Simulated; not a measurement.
# Ca on Ru(0001): change of the work function, part 2 of 4

How does Ca on the fcc site change the work function of Ru(0001) as the layer fills?

Plane-wave DFT, PBE, built-in PAW.

So far, work function, upper face (eV): step 2 (the clean slab) 5.05.

## Step 3: The covered slab, k-mesh 4×4×1, coverage 0.111 ML

System of this step: Ca/Ru(0001). The cell holds 37 atoms: 36 Ru and 1 Ca. Its edges and angles: a = 8.100 Å, b = 8.100 Å, c = 27.309 Å, α = 90.0°, β = 90.0°, γ = 60.0°. Vacuum lies along c.

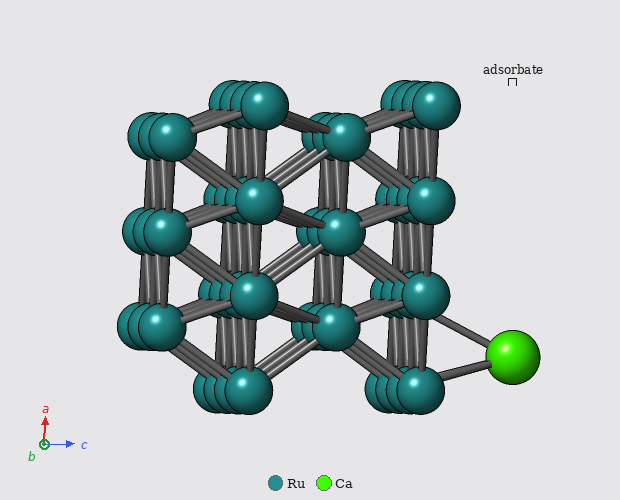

The cell of this step (ruthenium teal, calcium green). Some periodic images of atoms are drawn too.

The clean slab as it ended is repeated in the plane and the adsorbate is set on one face; the cell's size fixes the coverage, and the k-mesh shrinks with it to keep the sampling density about even. Adsorbate and upper layers relax, since the dipole depends on the height.

Input file input.yaml:

```yaml
crystal:
  lattice:
    - [8.1, 0.0, 0.0]
    - [4.05, 7.0148057706, 0.0]
    - [0.0, 0.0, 27.3087354017]
  atoms:
    - { symbol: Ru, position: [0.2222222222, 0.2222222222, 0.3295648761] }
    - { symbol: Ru, position: [0.0, 0.0, 0.4078694907] }
    - { symbol: Ru, position: [0.2222222222, 0.2222222222, 0.4868840888] }
    - { symbol: Ru, position: [0.0, 0.0, 0.5632376244] }
    - { symbol: Ru, position: [0.2222222222, 0.5555555556, 0.3295648761] }
    - { symbol: Ru, position: [0.0, 0.3333333333, 0.4078694907] }
    - { symbol: Ru, position: [0.2222222222, 0.5555555556, 0.4868840888] }
    - { symbol: Ru, position: [0.0, 0.3333333333, 0.5632376244] }
    - { symbol: Ru, position: [0.2222222222, 0.8888888889, 0.3295648761] }
    - { symbol: Ru, position: [0.0, 0.6666666667, 0.4078694907] }
    - { symbol: Ru, position: [0.2222222222, 0.8888888889, 0.4868840888] }
    - { symbol: Ru, position: [0.0, 0.6666666667, 0.5632376244] }
    - { symbol: Ru, position: [0.5555555556, 0.2222222222, 0.3295648761] }
    - { symbol: Ru, position: [0.3333333333, 0.0, 0.4078694907] }
    - { symbol: Ru, position: [0.5555555556, 0.2222222222, 0.4868840888] }
    - { symbol: Ru, position: [0.3333333333, 0.0, 0.5632376244] }
    - { symbol: Ru, position: [0.5555555556, 0.5555555556, 0.3295648761] }
    - { symbol: Ru, position: [0.3333333333, 0.3333333333, 0.4078694907] }
    - { symbol: Ru, position: [0.5555555556, 0.5555555556, 0.4868840888] }
    - { symbol: Ru, position: [0.3333333333, 0.3333333333, 0.5632376244] }
    - { symbol: Ru, position: [0.5555555556, 0.8888888889, 0.3295648761] }
    - { symbol: Ru, position: [0.3333333333, 0.6666666667, 0.4078694907] }
    - { symbol: Ru, position: [0.5555555556, 0.8888888889, 0.4868840888] }
    - { symbol: Ru, position: [0.3333333333, 0.6666666667, 0.5632376244] }
    - { symbol: Ru, position: [0.8888888889, 0.2222222222, 0.3295648761] }
    - { symbol: Ru, position: [0.6666666667, 0.0, 0.4078694907] }
    - { symbol: Ru, position: [0.8888888889, 0.2222222222, 0.4868840888] }
    - { symbol: Ru, position: [0.6666666667, 0.0, 0.5632376244] }
    - { symbol: Ru, position: [0.8888888889, 0.5555555556, 0.3295648761] }
    - { symbol: Ru, position: [0.6666666667, 0.3333333333, 0.4078694907] }
    - { symbol: Ru, position: [0.8888888889, 0.5555555556, 0.4868840888] }
    - { symbol: Ru, position: [0.6666666667, 0.3333333333, 0.5632376244] }
    - { symbol: Ru, position: [0.8888888889, 0.8888888889, 0.3295648761] }
    - { symbol: Ru, position: [0.6666666667, 0.6666666667, 0.4078694907] }
    - { symbol: Ru, position: [0.8888888889, 0.8888888889, 0.4868840888] }
    - { symbol: Ru, position: [0.6666666667, 0.6666666667, 0.5632376244] }
    - { symbol: Ca, position: [0.1111111111, 0.1111111111, 0.6704351239] }
kpoints:
  mp_grid: { grid: [4, 4, 1] }
hamiltonian:
  xc: pbe
scf:
  occupations: { method: fermi_dirac, width: 0.1 }
  convergence: { dr2_threshold: 1.0e-08 }
efield:
  axis: 3
  dipole_correction: true
  ramp_position: 0.97
  ramp_width: 0.06
relax:
  f_tol: 0.02
  max_steps: 60
  constraints:
    - { sites: [0, 1, 4, 5, 8, 9, 12, 13, 16, 17, 20, 21, 24, 25, 28, 29, 32, 33] }
output:
  write_potential: true
  write_density: true
  volumetric_format: npy
```

Command:

```console
$ dft run input.yaml --threads 4 --pin off --max-ram 16384MiB --backend cpu --events-out ev --progress --plain --runs-dir out
```

Numbers of over 12 decimals in the logs are rounded to 6 here.

What it wrote:

```text
[...]
Crystal: 37 atoms, lattice volume = 1551.680 Å³
Basis set: ecut = 420 eV, 30397 PW (Γ), exchange–correlation on 120×120×384 points (8 copies of the dense FFT grid, shifted against one another)
Bands: 352, of which v1, the nominal top of the filled ones, is band 293 counted from 1 (292 counted from 0)
Symmetry: 6 space group operations
[...]
k-points: 4 of 16 (time reversal used)
[...]
SCF iter   1: F=—  HF=-213432.740498 eV  |F-HF|=—  |Δ(HF+E_count)|=         —  Δρ=1.15e-2  dr2=3.44e1  ethr=1.77e-3  p=0.894 e·Å  D=1.04e-1 V/Å  ΔV_dip=-2.85 eV  dr2_dipole=1.38e1  V_vac-E_F(+/−)=2.01/4.86 eV  ⟨swp⟩=8.0  Hψ=5903  notcnv=0
[...]
SCF iter  12: F=-213432.286004 eV  HF=-213432.286004 eV  |F-HF|=2.12e-9  |Δ(HF+E_count)|=   4.37e-8  Δρ=2.29e-7  dr2=1.94e-9  ethr=1.71e-12  p=0.854 e·Å  D=9.96e-2 V/Å  ΔV_dip=-2.72 eV  dr2_dipole=6.99e-11  V_vac-E_F(+/−)=2.35/5.07 eV  ⟨swp⟩=10.0  Hψ=9466  notcnv=0
SCF 1 converged in 12 iterations: F = -213432.286004 eV  dr2 = 1.94e-9
[...]
relax step   1: F+E_penalty+E_count = -213432.28600355 eV  Δ(F+E_penalty+E_count) = +0.000e0 eV  max|allowed force component| = 1.741e0 eV/Å  Δτ_max = 0.0000 Å  (12 SCF iters, accepted)
[...]
SCF iter  10: F=-213432.620733 eV  HF=-213432.620733 eV  |F-HF|=7.48e-9  |Δ(HF+E_count)|=   1.13e-7  Δρ=3.04e-7  dr2=2.15e-9  ethr=1.71e-12  p=0.883 e·Å  D=1.03e-1 V/Å  ΔV_dip=-2.81 eV  dr2_dipole=7.87e-12  V_vac-E_F(+/−)=2.27/5.08 eV  ⟨swp⟩=10.0  Hψ=9671  notcnv=0
SCF 2 converged in 10 iterations: F = -213432.620733 eV  dr2 = 2.15e-9
relax step   2: F+E_penalty+E_count = -213432.62073330 eV  Δ(F+E_penalty+E_count) = -3.347e-1 eV  max|allowed force component| = 1.424e0 eV/Å  Δτ_max = 0.1949 Å  (10 SCF iters, accepted)
SCF iter   1: F=—  HF=-213432.885741 eV  |F-HF|=—  |Δ(HF+E_count)|=         —  Δρ=3.76e-3  dr2=1.44e0  ethr=1.31e-3  p=0.883 e·Å  D=1.03e-1 V/Å  ΔV_dip=-2.81 eV  dr2_dipole=3.57e-1  V_vac-E_F(+/−)=2.28/5.09 eV  ⟨swp⟩=7.0  Hψ=3896  notcnv=0
[...]
SCF iter  10: F=-213432.838891 eV  HF=-213432.838891 eV  |F-HF|=1.64e-8  |Δ(HF+E_count)|=   1.63e-7  Δρ=3.22e-7  dr2=1.68e-9  ethr=1.71e-12  p=0.858 e·Å  D=1.00e-1 V/Å  ΔV_dip=-2.73 eV  dr2_dipole=1.51e-14  V_vac-E_F(+/−)=2.35/5.08 eV  ⟨swp⟩=10.0  Hψ=9831  notcnv=0
SCF 3 converged in 10 iterations: F = -213432.838891 eV  dr2 = 1.68e-9
relax step   3: F+E_penalty+E_count = -213432.83889103 eV  Δ(F+E_penalty+E_count) = -2.182e-1 eV  max|allowed force component| = 6.457e-1 eV/Å  Δτ_max = 0.1950 Å  (10 SCF iters, accepted)
[...]
relax step   4: F+E_penalty+E_count = -213432.89139695 eV  Δ(F+E_penalty+E_count) = -5.251e-2 eV  max|allowed force component| = 2.112e-1 eV/Å  Δτ_max = 0.1925 Å  (10 SCF iters, accepted)
[...]
relax step   5: F+E_penalty+E_count = -213432.89608743 eV  Δ(F+E_penalty+E_count) = -4.690e-3 eV  max|allowed force component| = 2.236e-2 eV/Å  Δτ_max = 0.0364 Å  (8 SCF iters, accepted)
SCF iter   1: F=—  HF=-213432.893207 eV  |F-HF|=—  |Δ(HF+E_count)|=         —  Δρ=1.04e-4  dr2=6.05e-4  ethr=6.91e-7  p=0.813 e·Å  D=9.48e-2 V/Å  ΔV_dip=-2.59 eV  dr2_dipole=1.51e-4  V_vac-E_F(+/−)=2.50/5.09 eV  ⟨swp⟩=2.0  Hψ=2200  notcnv=0  defer=2
[...]
SCF iter   6: F=-213432.896252 eV  HF=-213432.896252 eV  |F-HF|=2.80e-8  |Δ(HF+E_count)|=   1.23e-7  Δρ=4.90e-7  dr2=5.37e-9  ethr=1.71e-12  p=0.814 e·Å  D=9.50e-2 V/Å  ΔV_dip=-2.59 eV  dr2_dipole=7.68e-12  V_vac-E_F(+/−)=2.50/5.09 eV  ⟨swp⟩=10.5  Hψ=9933  notcnv=0
SCF 6 converged in 6 iterations: F = -213432.896252 eV  dr2 = 5.37e-9
[...]
relax step   6: F+E_penalty+E_count = -213432.89625243 eV  Δ(F+E_penalty+E_count) = -1.650e-4 eV  max|allowed force component| = 4.099e-3 eV/Å  Δτ_max = 0.0024 Å  (6 SCF iters, accepted)
NSCF: frozen V_eff on 4 k-points
[...]
SCF converged after 6 iterations
Free energy (F): -213432.896252 eV
[...]
Internal energy: -213431.506597 eV  (E = F + TS)
E sigma→0 (E₀):  -213432.201425 eV
Entropy (-TS):   -1.389656 eV (-37.558 meV/atom)
Fermi energy:    5.078109 eV
Dipole field:    D = 0.094972 V/Å  (p = 0.814395 e·Å, saw-weighted, corrected)
Work function:   Φ+ = 2.4953 eV   Φ− = 5.0888 eV
[...]
--- Forces (eV/Å), atoms counted from 1 ---
  atom   1  Ru    -0.01214609    -0.00701255     0.44475039
  atom   2  Ru     0.01454506     0.00839759    -0.42972419
  atom   3  Ru     0.00125358     0.00072375     0.00148628
  atom   4  Ru     0.00326631     0.00188580     0.00409853
  atom   5  Ru    -0.00505275     0.00291721     0.44462075
  atom   6  Ru    -0.00000000    -0.01679519    -0.42972419
  atom   7  Ru     0.00278718    -0.00160918     0.00029632
  atom   8  Ru     0.00000000    -0.00377161     0.00409853
  atom   9  Ru     0.00000000     0.01402510     0.44475039
  atom  10  Ru     0.04491099    -0.02592937    -0.45031304
  atom  11  Ru     0.00000000    -0.00144751     0.00148628
  atom  12  Ru     0.00102208    -0.00059010     0.00197851
  atom  13  Ru     0.00000000    -0.00583442     0.44462075
  atom  14  Ru    -0.01454506     0.00839759    -0.42972419
  atom  15  Ru     0.00000000     0.00321836     0.00029632
  atom  16  Ru    -0.00326631     0.00188580     0.00409853
  atom  17  Ru     0.00505275     0.00291721     0.44462075
  atom  18  Ru     0.04180463     0.02413592    -0.43438962
  atom  19  Ru    -0.00278718    -0.00160918     0.00029632
  atom  20  Ru    -0.00036619    -0.00021142    -0.00298976
  atom  21  Ru     0.01914279    -0.01105209     0.42263518
  atom  22  Ru    -0.00000000    -0.04827183    -0.43438962
  atom  23  Ru    -0.00212551     0.00122716    -0.00131078
  atom  24  Ru     0.00000000     0.00042284    -0.00298976
  atom  25  Ru     0.01214609    -0.00701255     0.44475039
  atom  26  Ru    -0.00000000     0.05185875    -0.45031304
  atom  27  Ru    -0.00125358     0.00072375     0.00148628
  atom  28  Ru    -0.00000000     0.00118019     0.00197851
  atom  29  Ru     0.00000000     0.02210419     0.42263518
  atom  30  Ru    -0.04180463     0.02413592    -0.43438962
  atom  31  Ru     0.00000000    -0.00245433    -0.00131078
  atom  32  Ru     0.00036619    -0.00021142    -0.00298976
  atom  33  Ru    -0.01914279    -0.01105209     0.42263518
  atom  34  Ru    -0.04491099    -0.02592937    -0.45031304
  atom  35  Ru     0.00212551     0.00122716    -0.00131078
  atom  36  Ru    -0.00102208    -0.00059010     0.00197851
  atom  37  Ca     0.00000000    -0.00000000    -0.00346511
  max |Σ_I F_I| component: 4.94e-5 eV/Å
--- Band table (eV) ---
  k-point 0: bands = [... 289 lower, 5.2726, 5.3690, 5.3908, 5.3962, 5.3962, 5.4051, 5.4068, 5.4068, ... 55 higher]
  k-point 1: bands = [... 289 lower, 4.9859, 5.0183, 5.0289, 5.0359, 5.1615, 5.1880, 5.2301, 5.2904, ... 55 higher]
  k-point 2: bands = [... 289 lower, 4.7760, 4.7772, 4.7895, 5.0814, 5.1029, 5.1909, 5.2206, 5.2969, ... 55 higher]
  k-point 3: bands = [... 289 lower, 4.7789, 4.8767, 4.9120, 4.9353, 5.0273, 5.1064, 5.1319, 5.1421, ... 55 higher]
--- Relaxed structure (6 steps of the walk, 6 accepted, 0 SCFs on fresh bases) ---
  F+E_penalty+E_count = -213432.89625243 eV   max|allowed force component| = 4.099e-3 eV/Å
  atoms:
    - { symbol: Ru, position: [0.222222, 0.222222, 0.3295648761] }
    - { symbol: Ru, position: [1.1111101403313757e-11, 1.1111101403313755e-11, 0.4078694907] }
    - { symbol: Ru, position: [0.222370, 0.222370, 0.486439] }
    - { symbol: Ru, position: [-0.00251706, -0.00251706, 0.563167] }
    - { symbol: Ru, position: [0.222222, 0.555556, 0.3295648761] }
    - { symbol: Ru, position: [1.1111139786024182e-11, 0.333333, 0.4078694907] }
    - { symbol: Ru, position: [0.222248, 0.555543, 0.486926] }
    - { symbol: Ru, position: [-0.00251706, 0.338367, 0.563167] }
    - { symbol: Ru, position: [0.222222, 0.888889, 0.3295648761] }
    - { symbol: Ru, position: [-2.2222168549745902e-11, 0.666667, 0.4078694907] }
    - { symbol: Ru, position: [0.222370, 0.888594, 0.486439] }
    - { symbol: Ru, position: [0.000310295, 0.666512, 0.563322] }
    - { symbol: Ru, position: [0.555556, 0.222222, 0.3295648761] }
    - { symbol: Ru, position: [0.333333, 1.1111101403313755e-11, 0.4078694907] }
    - { symbol: Ru, position: [0.555543, 0.222248, 0.486926] }
    - { symbol: Ru, position: [0.338367, -0.00251706, 0.563167] }
    - { symbol: Ru, position: [0.555556, 0.555556, 0.3295648761] }
    - { symbol: Ru, position: [0.333333, 0.333333, 0.4078694907] }
    - { symbol: Ru, position: [0.555543, 0.555543, 0.486926] }
    - { symbol: Ru, position: [0.332932, 0.332932, 0.563742] }
    - { symbol: Ru, position: [0.555556, 0.888889, 0.3295648761] }
    - { symbol: Ru, position: [0.333333, 0.666667, 0.4078694907] }
    - { symbol: Ru, position: [0.555799, 0.888767, 0.486357] }
    - { symbol: Ru, position: [0.332932, 0.667470, 0.563742] }
    - { symbol: Ru, position: [0.888889, 0.222222, 0.3295648761] }
    - { symbol: Ru, position: [0.666667, -2.222223468803194e-11, 0.4078694907] }
    - { symbol: Ru, position: [0.888594, 0.222370, 0.486439] }
    - { symbol: Ru, position: [0.666512, 0.000310295, 0.563322] }
    - { symbol: Ru, position: [0.888889, 0.555556, 0.3295648761] }
    - { symbol: Ru, position: [0.666667, 0.333333, 0.4078694907] }
    - { symbol: Ru, position: [0.888767, 0.555799, 0.486357] }
    - { symbol: Ru, position: [0.667470, 0.332932, 0.563742] }
    - { symbol: Ru, position: [0.888889, 0.888889, 0.3295648761] }
    - { symbol: Ru, position: [0.666667, 0.666667, 0.4078694907] }
    - { symbol: Ru, position: [0.888767, 0.888767, 0.486357] }
    - { symbol: Ru, position: [0.666512, 0.666512, 0.563322] }
    - { symbol: Ca, position: [0.111111, 0.111111, 0.650513] }
```

Wall time 12 min (4 threads of Arm Neoverse V1, shared host); peak memory 9.1 GiB.

The steps of the relaxation:

```csv
step,energy less that of the first step (eV),largest force component (eV/Å)
1,0.0000,1.7409
2,-0.3347,1.4240
3,-0.5529,0.6457
4,-0.6054,0.2112
5,-0.6101,0.0224
6,-0.6102,0.0041
```

The run keeps the 6 symmetry operations that it works with, so distortions that break them were not tested.

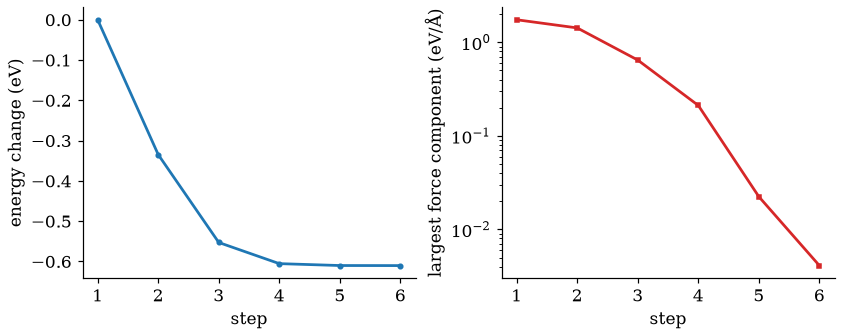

Energy and largest force along the relaxation.

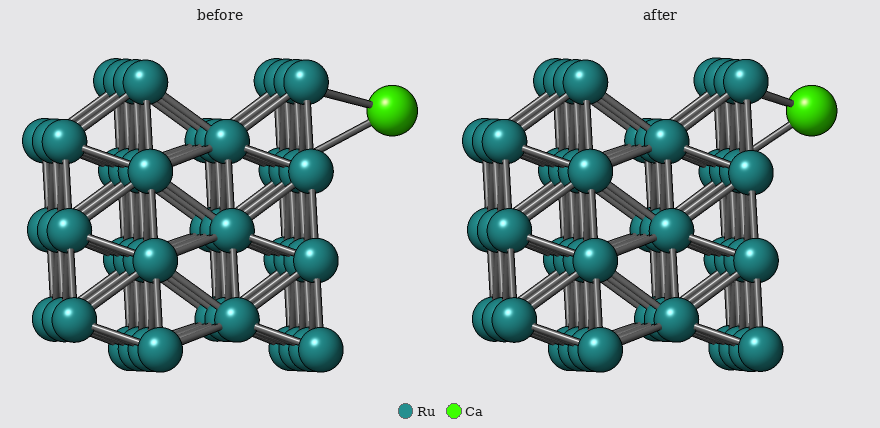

Before and after, at one scale.

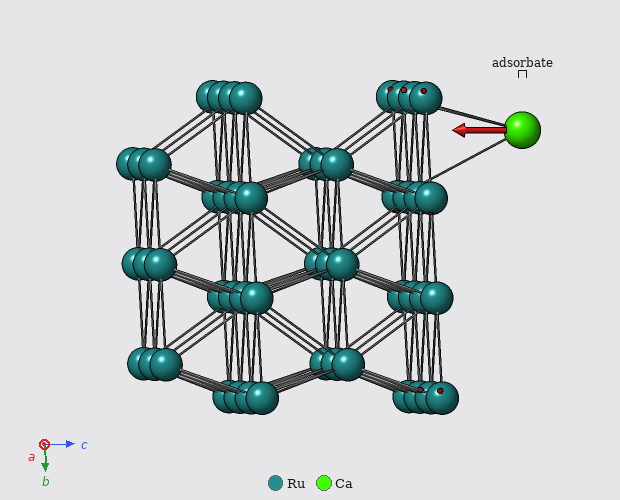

Displacements in the relaxation, exaggerated; the longest in the cell stands for 0.54 Å. Some periodic images of atoms are drawn too.

The atoms that moved most (Å):

```csv
atom,dx,dy,dz,length
Ca37,0.000,0.000,-0.544,0.544
Ru4,-0.031,-0.018,-0.002,0.035
Ru16,0.031,-0.018,-0.002,0.035
Ru8,0.000,0.035,-0.002,0.035
Ru20,-0.005,-0.003,0.014,0.015
Ru32,0.005,-0.003,0.014,0.015
Ru24,0.000,0.006,0.014,0.015
Ru23,0.001,-0.001,-0.014,0.015
```

Final coordinates:

```xyz
37
Lattice="8.1000 0.0000 0.0000 4.0500 7.0148 0.0000 0.0000 0.0000 27.3087" Properties=species:S:1:pos:R:3
Ru    2.7000    1.5588    9.0000
Ru    0.0000    0.0000   11.1384
Ru    2.7018    1.5599   13.2840
Ru   -0.0306   -0.0177   15.3794
Ru    4.0500    3.8971    9.0000
Ru    1.3500    2.3383   11.1384
Ru    4.0502    3.8970   13.2973
Ru    1.3500    2.3736   15.3794
Ru    5.4000    6.2354    9.0000
Ru    2.7000    4.6765   11.1384
Ru    5.4000    6.2333   13.2840
Ru    2.7019    4.6754   15.3836
Ru    5.4000    1.5588    9.0000
Ru    2.7000    0.0000   11.1384
Ru    5.4000    1.5590   13.2973
Ru    2.7306   -0.0177   15.3794
Ru    6.7500    3.8971    9.0000
Ru    4.0500    2.3383   11.1384
Ru    6.7498    3.8970   13.2973
Ru    4.0451    2.3355   15.3951
Ru    8.1000    6.2354    9.0000
Ru    5.4000    4.6765   11.1384
Ru    8.1015    6.2345   13.2818
Ru    5.4000    4.6822   15.3951
Ru    8.1000    1.5588    9.0000
Ru    5.4000    0.0000   11.1384
Ru    8.0982    1.5599   13.2840
Ru    5.4000    0.0022   15.3836
Ru    9.4500    3.8971    9.0000
Ru    6.7500    2.3383   11.1384
Ru    9.4500    3.8988   13.2818
Ru    6.7549    2.3355   15.3951
Ru   10.8000    6.2354    9.0000
Ru    8.1000    4.6765   11.1384
Ru   10.7985    6.2345   13.2818
Ru    8.0981    4.6754   15.3836
Ca    1.3500    0.7794   17.7647
```

This step gave:

```yaml
energy_at_zero_smearing: -213432.2014 eV
work_function_upper_face: 2.495 eV
work_function_lower_face: 5.089 eV
dipole_along_the_normal: 0.8144 e·Å
step_between_the_vacuum_levels: -2.594 eV
```

Running mean over 2.138 Å of the planar mean; the ramp of the sawtooth is left out. The electron's electrostatic potential energy less the Fermi level by z:

```csv
z (Å),electron's electrostatic potential energy less the Fermi level (eV)
4,5.09
6,5.00
8,-6.25
10,-14.7
12,-14.7
14,-15.2
16,-11.6
18,1.65
20,2.43
22,2.49
24,2.50
```

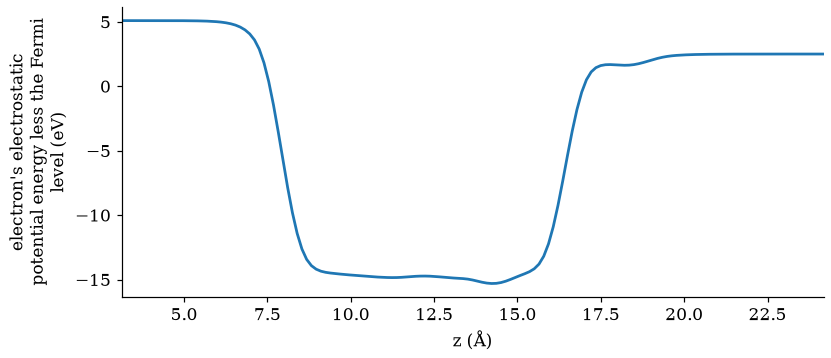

Electron's electrostatic potential energy less the Fermi level, plotted against z.

The relaxation took 6 steps and lowered the energy by 0.61 eV; the largest force on the free atoms ends at 0.0041 eV/Å.

The covered face has 2.50 eV, -2.55 eV against the clean one; the bare back face has moved by +0.01 eV, a measure of how thin the slab is.

[end of part 2 of 4]

[Logs are printed without paths, hosts, clocks, repeated set-up lines and the standing remarks that a program may print on its own settings, such as how far it seeks lower states.]

[Hosts, paths, dates, database ids (printed as entryN), source tags and the programs' standing remarks are cut or masked in the printed files.]

[Maps of the electrostatic potential energy from the program leave out the sawtooth potential of an applied field or a dipole correction, so their vacuum need not be flat; planar profiles and work functions include it.]
